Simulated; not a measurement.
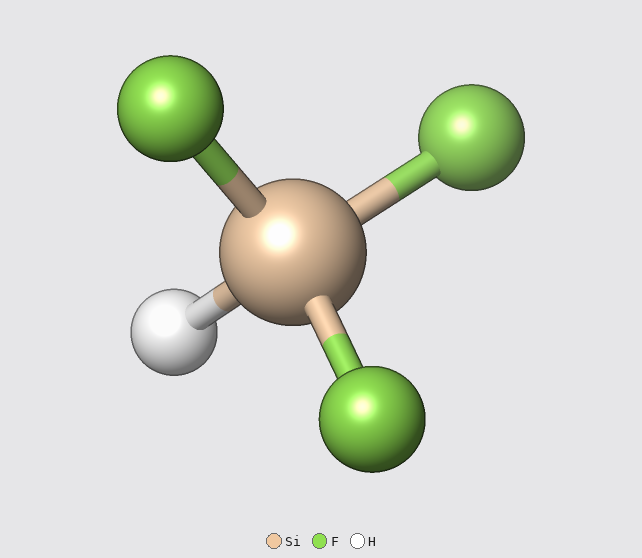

The geometry was computed by an optimisation with PBE0-D4/def2-TZVP. Level of theory: RKS PBE0-D4/def2-TZVP.

Predict the main results.

The species is F3HSi.
- dipole moment: 1.31 D
- harmonic zero-point energy: 47.3 kJ/mol

The PBE0-D4/def2-TZVP vibrational analysis behind this (5 atoms in its input) needed 12 s of wall time on 4 threads of Arm Neoverse V2. The host was shared, and the program was a development build.
